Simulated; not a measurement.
**Single-point calculation, with input and output: Mo2N**

The run: single-point calculation of Mo2N (slab, 6 atoms in the cell). Method and program: DFT PBE+D3(BJ), scalar-relativistic, plane waves, PAW, PAW set soft_1, no spin polarisation.

Figures and captions count atoms from 1; the log counts them from 0 in places.

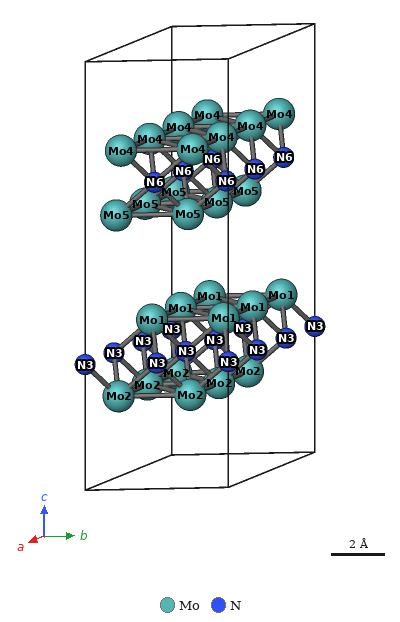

The input geometry (ball-and-stick view of the 3 × 2 repeat of the cell, with the vacuum cut short, seen slightly off an axis; atoms are numbered from 1 in the order of the input).

Summary:

| quantity | value |
| --- | --- |
| outcome | converged |
| electrons treated | 66 |
| free energy | −20590.5457 eV |
| work function, top face | 5.15 eV |
| work function, bottom face | 5.15 eV |
| Fermi energy | 7.083 eV |
| gap on the k-point mesh | none (metallic) |
| work function (upper face) | 5.15 eV |
| largest force (length of the vector) | 0.786 eV/Å |
| hardware | 1 thread of Arm Neoverse V1, 24 GiB of memory available, shared host |
| wall time | 49 s |
| peak memory | 0.46 GiB |

Warnings of the run: the exchange-correlation potential is rough where the density is thin.

Input:
```yaml
crystal:
  lattice:
    - [2.7716718394, 0.0, 0.0]
    - [-1.3858359197, 2.4003382239, 0.0]
    - [0.0, 0.0, 23.141746804]
  atoms:
    - { symbol: Mo, position: [0.3333333333, 0.6666666667, 0.3163492136] }
    - { symbol: Mo, position: [0.6666666667, 0.3333333333, 0.1944537739] }
    - { symbol: "N", position: [0.0, 0.0, 0.2554014937] }
    - { symbol: Mo, position: [0.0, 1.5, 0.6154136472] }
    - { symbol: Mo, position: [0.3333333333, 1.1666666667, 0.4935182075] }
    - { symbol: "N", position: [-0.3333333333, 0.8333333333, 0.5544659274] }
basis:
  ecutwfc: 420
kpoints:
  mp_grid: { grid: [12, 12, 1] }
hamiltonian:
  xc: pbe
  pseudopotentials: { kind: paw, paw: { folder: soft_1 } }
  dispersion: d3bj
scf:
  occupations: { method: gaussian, width: 0.1 }
output:
  forces: true
  eigenvalues: true
  write_density: true
  write_potential: true
  elf: true
  volumetric_format: npy
efield:
  axis: 3
  dipole_correction: true
  ramp_width: 0.04
```

Launch command:
```bash
dft run input.yaml --threads 1 --pin off --max-ram 3072MiB --backend cpu --events-out ev --progress --plain --runs-dir out
```

The program's output:
```
Engine: dft, aarch64-unknown-linux-gnu
Pseudopotentials: kind: paw
Pseudopotential: Mo, paw, valence charge 14, recommended cutoff 420 eV (normal), [file]
Pseudopotential: N, paw, valence charge 5, recommended cutoff 420 eV (normal), [file]
Functional definition: PBE
  parameter kappa = 0.804
  parameter beta = 0.06672455060314922
  exchange = pbe_x(kappa = kappa, mu = beta*pi^2/3)
  correlation = pbe_c(beta = beta)
Crystal: 6 atoms, lattice volume = 153.961 Å³
Basis set: ecut = 420 eV, 3017 PW (Γ), exchange–correlation on 40×40×320 points (8 copies of the dense FFT grid, shifted against one another)
Bands: 40, of which v1, the nominal top of the filled ones, is band 33 counted from 1 (32 counted from 0)
Symmetry: 2 space group operations
k-points: 43 of 144 (time reversal used)
Non-local potential: Mo, projectors of the file, l = 0: 3, l = 1: 2, l = 2: 2, l = 3: 1
Non-local potential: N, projectors of the file, l = 0: 2, l = 1: 2, l = 2: 1
PAW form: soft (Blöchl's): semilocal exchange-correlation on the pseudo side does not see the compensation charge
PAW one-centre angular grid: Mo, 590 points (default); XC on 64 Gauss nodes
PAW one-centre angular grid: N, 110 points (default); XC on 64 Gauss nodes
Initial density: superposition of atomic densities (neutral atoms: chi_scale 0, normalization atom)
Initial wavefunctions: pseudopotential atomic-orbital guess
Functional: x = pbe(κ = 0.804, μ = 0.2195149727645171), c = pbe(β = 0.06672455060314922)
SCF iter   1: F=—  HF=-20597.884136 eV  |F-HF|=—  |Δ(HF+E_count)|=         —  Δρ=1.23e-1  dr2=3.12e1  ethr=3.10e-3  p=0.000 e·Å  D=2.34e-6 V/Å  ΔV_dip=-0.00 eV  dr2_dipole=4.90e-8  V_vac-E_F(+/−)=5.83/5.83 eV  ⟨swp⟩=7.8  Hψ=8440  notcnv=0
efield: sawtooth ramp at fractional position 0.8849 (placed from the atoms, in the widest stretch of the axis that holds none; the zero of the levels goes with the place), width 0.0400; the density the first Hamiltonian is built on has a dipole p = 0.000 e·Å; the dipole correction subtracts the counter field D = 2.34e-6 V/Å, which shifts the + side's vacuum level by -0.00 eV against the − side's; the planar-averaged density in the ramp window peaks in size at 2.9e-6 e/Å³
preconditioner: auto → LDOS  [metal: Δε(μ)=0.011 eV  Ē_g=7.841 eV  σ=0.100 eV  W_gap=0.06  n_scr=16 (ndim 8)  ℏωp=17.4 eV  f_vac=0.407  D(μ)=4.29/eV (n_scr^D=16)  β→1.0]
SCF iter   2: F=—  HF=-20592.254368 eV  |F-HF|=—  |Δ(HF+E_count)|=    5.63e0  Δρ=7.59e-2  dr2=1.69e1  ethr=3.10e-3  p=-0.000 e·Å  D=-2.80e-4 V/Å  ΔV_dip=0.01 eV  dr2_dipole=5.04e-5  V_vac-E_F(+/−)=5.86/5.85 eV  ⟨swp⟩=4.0  Hψ=4750  notcnv=0  defer=100
SCF iter   3: F=—  HF=-20590.625017 eV  |F-HF|=—  |Δ(HF+E_count)|=    1.63e0  Δρ=1.40e-2  dr2=9.87e-1  ethr=3.10e-3  p=-0.000 e·Å  D=-5.22e-4 V/Å  ΔV_dip=0.01 eV  dr2_dipole=1.37e-6  V_vac-E_F(+/−)=5.50/5.48 eV  ⟨swp⟩=3.3  Hψ=3932  notcnv=0  defer=70
SCF iter   4: F=—  HF=-20590.570677 eV  |F-HF|=—  |Δ(HF+E_count)|=   5.43e-2  Δρ=6.91e-3  dr2=1.13e-1  ethr=1.50e-3  p=-0.000 e·Å  D=-1.55e-4 V/Å  ΔV_dip=0.00 eV  dr2_dipole=1.58e-4  V_vac-E_F(+/−)=5.28/5.27 eV  ⟨swp⟩=2.6  Hψ=3314  notcnv=0  defer=79
SCF iter   5: F=—  HF=-20590.546796 eV  |F-HF|=—  |Δ(HF+E_count)|=   2.39e-2  Δρ=1.92e-3  dr2=1.47e-2  ethr=1.71e-4  p=-0.000 e·Å  D=-2.41e-4 V/Å  ΔV_dip=0.01 eV  dr2_dipole=1.16e-4  V_vac-E_F(+/−)=5.22/5.22 eV  ⟨swp⟩=2.7  Hψ=2914  notcnv=0  defer=79
SCF iter   6: F=—  HF=-20590.545625 eV  |F-HF|=—  |Δ(HF+E_count)|=   1.17e-3  Δρ=3.91e-4  dr2=8.23e-4  ethr=2.22e-5  p=-0.000 e·Å  D=-8.40e-5 V/Å  ΔV_dip=0.00 eV  dr2_dipole=7.57e-6  V_vac-E_F(+/−)=5.18/5.18 eV  ⟨swp⟩=2.3  Hψ=2665  notcnv=0  defer=79
SCF iter   7: F=—  HF=-20590.545672 eV  |F-HF|=—  |Δ(HF+E_count)|=   4.69e-5  Δρ=1.66e-4  dr2=1.64e-4  ethr=1.25e-6  p=-0.000 e·Å  D=-4.20e-5 V/Å  ΔV_dip=0.00 eV  dr2_dipole=1.80e-7  V_vac-E_F(+/−)=5.16/5.16 eV  ⟨swp⟩=2.4  Hψ=2799  notcnv=0  defer=79
SCF iter   8: F=—  HF=-20590.545670 eV  |F-HF|=—  |Δ(HF+E_count)|=   2.14e-6  Δρ=5.35e-5  dr2=7.83e-6  ethr=2.48e-7  p=-0.000 e·Å  D=-2.20e-5 V/Å  ΔV_dip=0.00 eV  dr2_dipole=4.88e-8  V_vac-E_F(+/−)=5.15/5.15 eV  ⟨swp⟩=1.6  Hψ=1904  notcnv=0  defer=79
SCF iter   9: F=—  HF=-20590.545671 eV  |F-HF|=—  |Δ(HF+E_count)|=   1.33e-6  Δρ=1.87e-5  dr2=2.29e-6  ethr=1.19e-8  p=-0.000 e·Å  D=-6.59e-6 V/Å  ΔV_dip=0.00 eV  dr2_dipole=1.13e-9  V_vac-E_F(+/−)=5.15/5.15 eV  ⟨swp⟩=3.0  Hψ=3462  notcnv=0  defer=79
SCF iter  10: F=-20590.545671 eV  HF=-20590.545672 eV  |F-HF|=3.80e-8  |Δ(HF+E_count)|=   6.60e-8  Δρ=5.67e-6  dr2=8.13e-8  ethr=1.52e-10  p=0.000 e·Å  D=1.41e-7 V/Å  ΔV_dip=-0.00 eV  dr2_dipole=1.81e-13  V_vac-E_F(+/−)=5.15/5.15 eV  ⟨swp⟩=19.2  Hψ=17186  notcnv=0
SCF 1 converged in 10 iterations: F = -20590.545671 eV  dr2 = 8.13e-8
  greatest PAW one-centre occupation: 0.999 electrons in one spin orbital (limit 2), on the Mo atom at site 1 (counted from 0), in its partial waves of l = 0
```

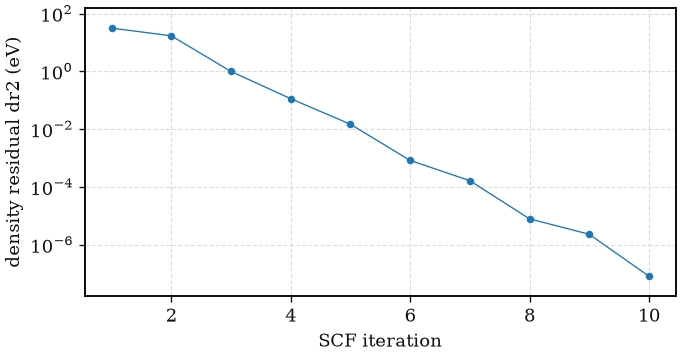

Convergence of the self-consistent field: density residual dr2 against the SCF iteration. The residual falls at every step.

```
WARN: The output density's exchange-correlation potential varies sharply where the density is thin. Do not read a vacuum level from v_tot or v_xc, or from such a field of the output density. On a cell that repeats whose density bears no net charge and no dipole along the vacuum's axis use v_es (v_loc + v_h of the components); under efield.dipole_correction with no amplitude use v_es + v_field, which holds any external_charges[].barrier, or the levels of the report's work_function block, which leave it out; under a non-zero efield.amplitude the vacuum is tilted and has no level; on a cell that repeats and bears such a dipole with no correction it is tilted too, and efield.dipole_correction with no amplitude gives each side of its ramp a level where efield: is served; in a cell that repeats whose density bears a net charge (total_charge, or a fill off its count) it is curved and has none; of a slab under crystal.periodic whose density bears no net charge use v_es, which has a level on each side, short of where the two are joined; of another it falls or rises all the way out and has none; of a slab beside external_charges read slab_vacuum_level instead, which it has where they leave it neutral. The grid or the basis barely resolves most such structure, and the values can differ between equally converged runs; as a rule a tighter scf.convergence.dr2_threshold does not remove it. Where the density itself ripples (under the LDA too) a higher basis.ecutwfc lessens it. The files hold the spikes' plane waves up to the density's cutoff. Files: v_tot_of_output_density and the like, and their columns of v_z.tsv (output.write_potential); v_xc_of_output_density and the like, and their columns of v_comp_z.tsv (output.write_potential_components). Measured: with its Gaussian average of σ = 0.25 Å subtracted twice, the exchange-correlation potential is over 0.1 eV at 1025 of the grid points where the equally averaged density (valence and model cores) is under 1e-3 e/Å³, and 0.656 eV at the most among them, at an averaged density of 3.7e-7 e/Å³. The input density's (outcome.potential() and, of a run that writes arrays, v_tot and v_xc) is over 0.1 eV, so measured, at 2 points of its own thin density, 0.125 eV at the most. See output.write_potential in the manual, Limitations
SCF converged after 10 iterations
Free energy (F): -20590.545671 eV
Harris-Foulkes:  -20590.545672 eV  (|F-HF|=3.80e-8)
Internal energy: -20590.522622 eV  (E = F + TS)
E sigma→0 (E₀):  -20590.534147 eV
Entropy (-TS):   -0.023050 eV (-3.842 meV/atom)
Fermi energy:    7.082648 eV
Dipole field:    D = 0.000001 V/Å  (p = 0.000001 e·Å, saw-weighted, corrected)
Work function:   Φ+ = 5.1454 eV   Φ− = 5.1454 eV
Levels:          The Fermi level and band energies are counted from a zero that moves with the ramp; work functions are not
--- Per-component energies (eV) ---
  E_band       = -1049.273052
  E_kinetic    = 1944.466212
  E_local      = -50746.759225  (includes V_loc(G=0)·N_el)
  E_nonlocal   = 666.308276
  E_hartree    = 24394.880212
  E_xc         = -819.554461
  E_vxc        = -1023.986051  (∫ρ·V_xc dr)
  E_paw        = -13103.504472  (= ΣΔE_a)
  E_vpaw       = -679.030408  (= ΣTr[D̂ρ^β])
  E_aug_tail   = 0.002004  (compensation charges beyond the density's cutoff)
  E_efield     = 0.000000  (sawtooth field / dipole correction)
  E_vefield    = 0.000000  (∫n·V_field dr)
  E_ewald      = 17075.962556
  E_disp       = -2.323724  (pairwise vdW)
  E_smearing   = -0.023050  (= −TS)
  E_closure    = -0.000000  (closes the sum)
  Σ components = -20590.545671   (vs F -20590.545671, Δ=0.00e0)
--- Forces (eV/Å), atoms counted from 1 ---
  atom   1  Mo     0.01226932     0.00708369     0.78551657
  atom   2  Mo    -0.00196607    -0.00113511     0.05760115
  atom   3  N     -0.01275557    -0.00736443     0.02012820
  atom   4  Mo     0.00196611     0.00113514    -0.05758925
  atom   5  Mo    -0.01226928    -0.00708367    -0.78551774
  atom   6  N      0.01275701     0.00736526    -0.02016353
  max |Σ_I F_I| component: 2.46e-5 eV/Å
--- Band table (eV; the first three rows and the last of 43) ---
  k-point 0: bands = ["-54.4473", "-54.4472", "-54.4175", "-54.4175", "-28.8873", "-28.8849", "-28.5606", "-28.5583", "-27.7999", "-27.7998", "-27.7991", "-27.7990", "-27.7836", "-27.7836", "-27.7832", "-27.7832", "-9.8654", "-9.8624", "-0.7295", "-0.7042", "2.5731", "2.5732", "2.5732", "2.5732", "2.9084", "2.9411", "4.7832", "5.9322", "5.9333", "5.9344", "5.9355", "6.1363", "6.1371", "6.4936", "6.5403", "7.5576", "7.5583", "7.5587", "7.5591", "8.1787"]
  k-point 1: bands = ["-54.4343", "-54.4342", "-54.4052", "-54.4052", "-28.8681", "-28.8658", "-28.5504", "-28.5481", "-27.8880", "-27.8880", "-27.8696", "-27.8696", "-27.8209", "-27.8209", "-27.8013", "-27.8013", "-9.7949", "-9.7923", "-0.5446", "-0.5224", "2.1949", "2.2161", "2.5783", "2.5784", "3.1277", "3.1610", "4.8668", "5.3750", "5.3772", "6.1534", "6.1592", "6.1693", "6.1693", "6.5766", "6.5927", "7.1866", "7.3698", "7.4508", "7.4509", "8.0336"]
  k-point 2: bands = ["-54.3983", "-54.3982", "-54.3714", "-54.3713", "-28.8158", "-28.8138", "-28.5233", "-28.5213", "-28.1256", "-28.1255", "-28.1000", "-28.0999", "-27.8774", "-27.8774", "-27.8506", "-27.8506", "-9.6077", "-9.6060", "-0.1227", "-0.1098", "1.3558", "1.3872", "2.5428", "2.5429", "3.5737", "3.6184", "4.7656", "4.8254", "4.9889", "5.7649", "5.9183", "6.3955", "6.7390", "6.8503", "6.8504", "7.0762", "7.3297", "7.5121", "7.5121", "8.3608"]
  k-point 42: bands = ["-54.2472", "-54.2471", "-54.2316", "-54.2316", "-29.0711", "-29.0708", "-29.0082", "-29.0080", "-28.5269", "-28.5252", "-28.4317", "-28.4305", "-28.0980", "-28.0978", "-28.0523", "-28.0522", "-8.8968", "-8.8965", "-1.1338", "-1.1292", "-0.0828", "-0.0796", "1.9765", "1.9791", "2.4750", "2.4871", "5.0219", "5.0872", "6.1652", "6.4714", "7.3871", "7.7035", "7.8619", "8.1161", "8.1500", "8.3443", "9.1859", "9.6873", "10.2837", "10.3050"]
```

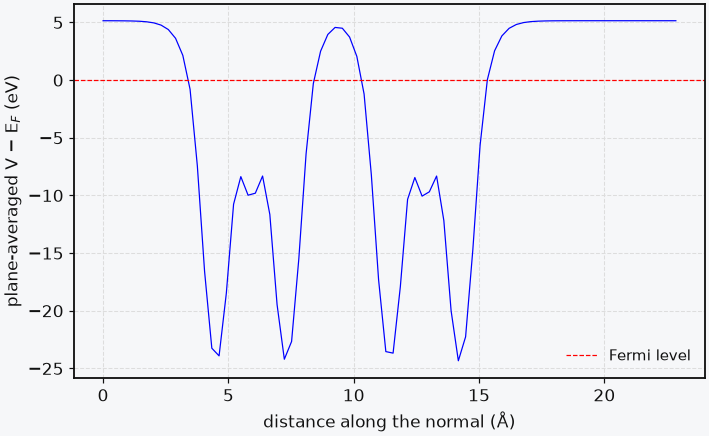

Plane average of the electrostatic potential energy of an electron across the cell, from the Fermi level. The vacuum level lies 5.15 eV above the Fermi level.

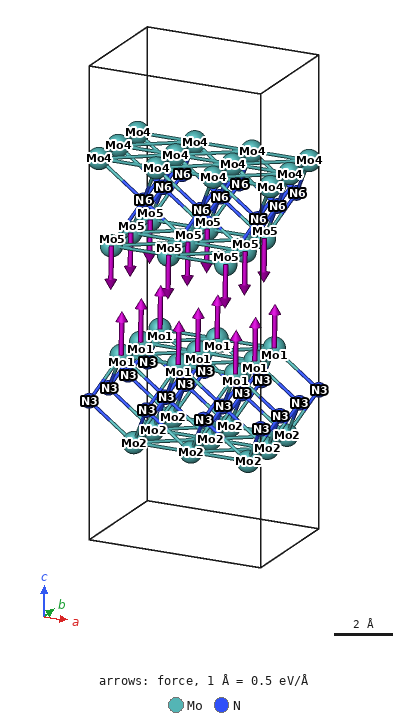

Forces on the atoms as pink arrows (ball-and-stick view of the 3 × 3 repeat of the cell, with the vacuum cut short, seen slightly off an axis; atoms are numbered from 1 in the order of the input); the smallest are left out. The largest act on Mo1, Mo5 (0.79 eV/Å). The geometry is not a stationary point of this energy.

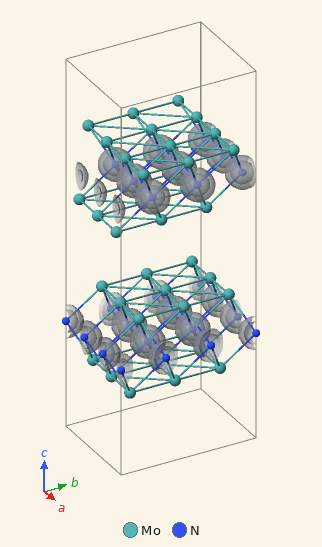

Isosurface of the electron localisation function at 0.75 (grey), seen slightly off an axis. Only the valence region is drawn (cores and ρ < 0.01 e/Å³ removed). Sticks mark near contacts. Counts are for one cell; the picture repeats the cell along the surface. Profiles from the grid: Mo–N (2.13 Å): the ELF peaks at about 0.80 in the valence shell of N, 0.6 Å from its nucleus, and drops to about 0.20 between the two atoms; no shared pair; the contact is polar. Mo–Mo (2.77 Å): the ELF is about 0.30 at the midpoint; no localised pair between them. The fields are those of the smooth PAW valence density.

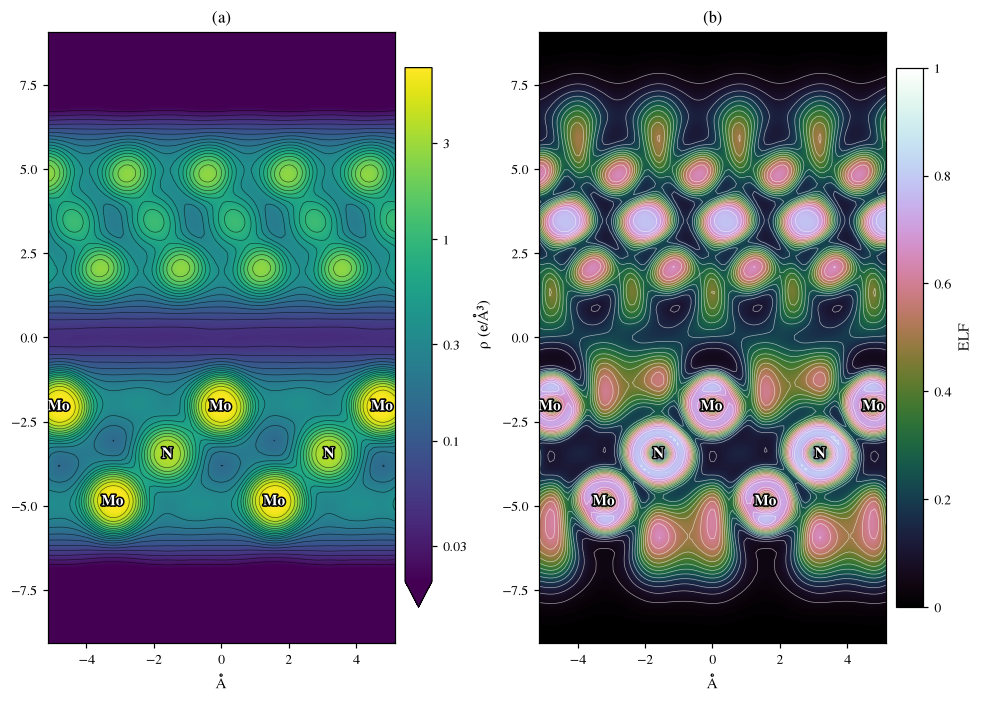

(a) valence electron density; (b) electron localisation function on the (110) plane of the calculation cell, a cut from vacuum to vacuum. The section cuts through Mo and N sites. Mo–N (2.13 Å): the density is about 0.67 e/Å³ at the midpoint; the ELF peaks at about 0.80 in the valence shell of N, 0.6 Å from its nucleus, and drops to about 0.20 between the two atoms (no shared pair; the contact is polar). The density dies away to nearly zero in the vacuum. The strong features right at Mo lie inside the PAW spheres (semicore, d or f shells) and say nothing about bonding.
